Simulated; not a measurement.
This input was run:

```
crystal:
  lattice:
    - [1.8857378905, 1.0887312787, 5.8245597149]
    - [-1.8857378905, 1.0887312787, 5.8245597149]
    - [0.0, -2.1774625574, 5.8245597149]
  atoms:
    - { symbol: Li, position: [0.2713172817, 0.2713172817, 0.2713172817] }
    - { symbol: Li, position: [0.7286827183, 0.7286827183, 0.7286827183] }
    - { symbol: I, position: [0.5, 0.5, 0.5] }
    - { symbol: F, position: [0.0, 0.0, 0.0] }
basis:
  ecutwfc: 420
kpoints:
  mp_grid: { grid: [9, 9, 9] }
hamiltonian:
  xc: pbe
scf:
  occupations: { method: gaussian, width: 0.01 }
  n_extra_bands: 16
output:
  eigenvalues: true
  optics: { e_range: [0, 14], sigma: 0.1, nscf_kmesh: { grid: [15, 15, 15] } }
checkpoint:
  read: start.run
  write: ck
  compress: false
  write_wavefunctions: false
  write_every: 100000
```

What does the optical spectrum look like?

The smallest direct gap is 1.98 eV; Im ε reaches a twentieth of its peak at about 4.5 eV, so absorption builds up slowly above the gap. The most prominent peaks of Im ε (xx = yy) lie at 6.5 eV (11). For zz they lie at 5.8 eV (5.5), 7.5 eV (10) and 8.6 eV (13). Two diagonal components agree and the third differs: the response is uniaxial. It absorbs visible light at this level: direct transitions start within the visible range (semilocal gaps are too small, so the true onset lies higher).

Independent particles: no excitons or local fields. Re ε holds only the bands summed; completed, the static electronic values are 3.92 and 3.84. The structure was built from a prototype or by substitution, so it need not be a known phase. Spin-orbit coupling is left out, which matters for I.

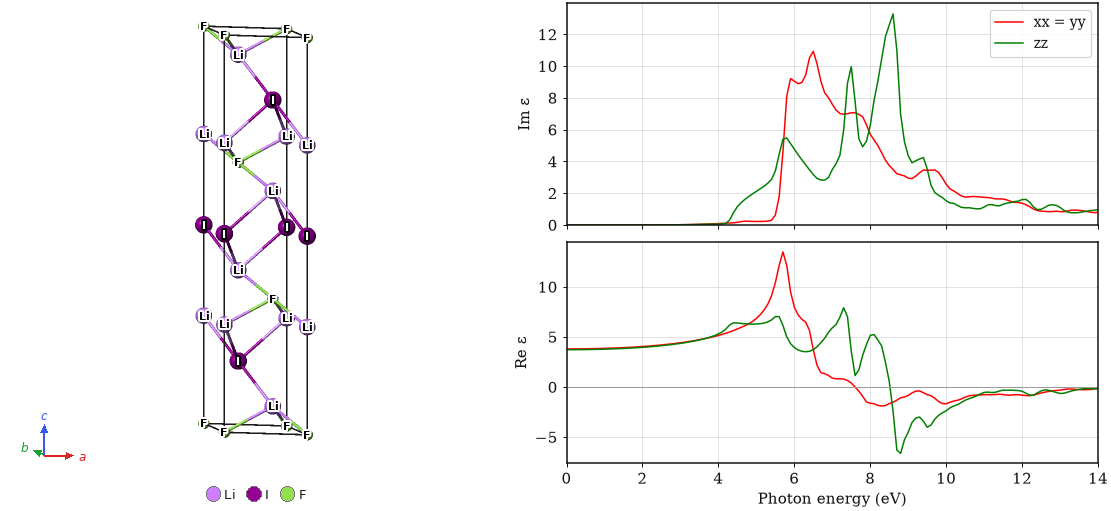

Imaginary and real parts of the dielectric function from interband transitions, 15×15×15 mesh, 0.1 eV broadening. The structure is drawn too.

Source: calculation with the program.

Time and hardware: the PBE single point behind this (4 atoms in its input) needed 3.1 min of wall time on one thread (processor not recorded). The program was a development build.
